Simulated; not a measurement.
# Run report: H, atomic calculation

- system: a free H atom in the configuration 2p1.
- method: scalar-relativistic Kohn-Sham, PBE, spin-unpolarised, spherical densities, point nucleus (the in-house radial solver)

### Input
```
Z 1
configuration 2p1
relativity scalar-relativistic
functional pbe,pbe
spin unpolarised
nucleus point
c 137.035999084
```

Energies in input and log are in hartree, lengths in bohr.

Launched within a batch (the task file carries these settings):
```bash
python <driver script> task.json out
```

### Output
```
2p      1   1.0000          -0.05657392
Etot -0.11936479253492437
Ekin 0.11307937837735935
Encl -0.2377568508027102
Eh 0.08656591347983572
Exc -0.08125323358940924
err 2.5799666638476416e-10
it 13
```

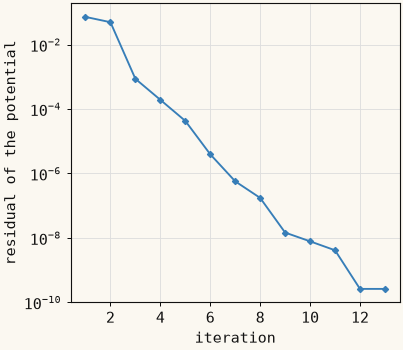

Figure 1. Convergence: residual of the potential against the iteration. The residual falls almost steadily, with no more than small rises or pauses. It goes from 0.073 to 2.6×10⁻¹⁰ in 13 steps.

### Orbitals

| orbital | occupation | energy (eV) | ⟨r⟩ (bohr) | outer maximum (bohr) |
| --- | --- | --- | --- | --- |
| 2p | 1 | −1.539 | 5.250 | 4.24 |

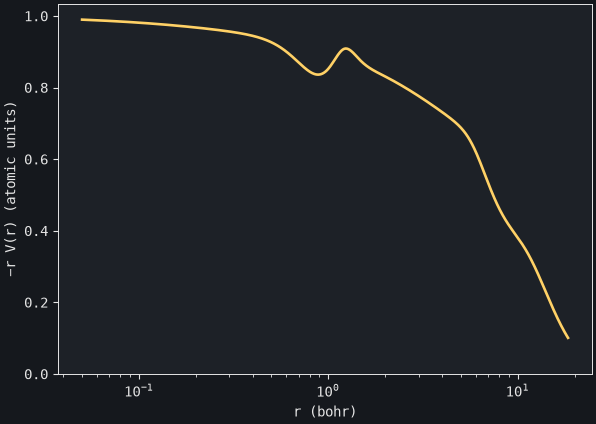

Figure 2. The screened charge −r V(r) of the Kohn-Sham potential. Close to the nucleus it reaches 0.990, near the nuclear charge 1. It falls through 0.5, midway between the nuclear and the ionic charge, at r = 7.4 bohr, and stands at 0.10 at the end of the plot (r = 18 bohr); the net charge is 0. The exact potential would level off one unit above the net charge.

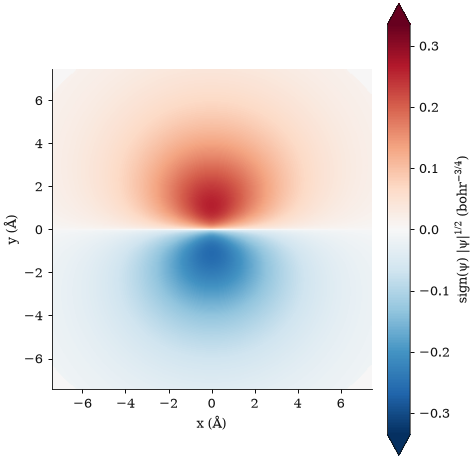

Figure 3. The 2p(y) orbital. In the xy plane through the nucleus, the colour gives the signed square root of ψ. (1 bohr = 0.529 Å.) The radial function comes from the spherical calculation and is multiplied by a real spherical harmonic; the overall sign is chosen so that the largest lobe of P(r) is positive; at the scalar-relativistic level it is the large component. It has the nodal plane xz and no radial node. The maximum of P² lies at 4.24 bohr, ⟨r⟩ = 5.25 bohr, 90 % of the charge lies within 8.38 bohr, and the eigenvalue is −1.54 eV, with 1 electron in the shell.

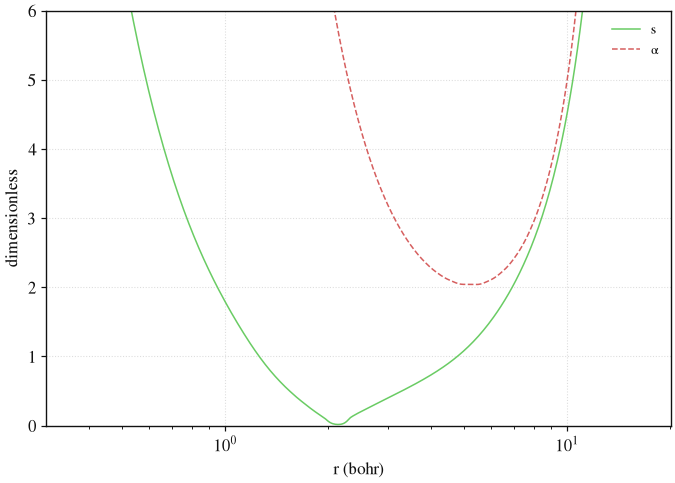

Figure 4. The reduced density gradient s and the kinetic indicator α = (τ − τW)/τunif, the ingredients of GGAs and meta-GGAs. s starts near 11.89 at the inner end and grows in the tail, to 25.6 at 17 bohr (off the top of the plot). α shows no peak between shells. In the tail α rises again, to 52.6 at the end, as it does where the highest occupied level has l > 0.

### Key numbers

| quantity | value |
| --- | --- |
| outcome | converged |
| total energy | −0.119365 hartree |
| kinetic energy | 0.113079 hartree |
| electron–nucleus energy | −0.237757 hartree |
| Hartree energy | 0.086566 hartree |
| exchange–correlation energy | −0.081253 hartree |
| radius at density 0.001 e/bohr³ | 3.83 bohr |
| SCF iterations | 13 |
| hardware | 1 thread of Arm Neoverse V2, 108 GiB of memory available, shared host |

The run behind this took 0.02 s of wall time on one thread of Arm Neoverse V2. The machine was shared with other jobs.
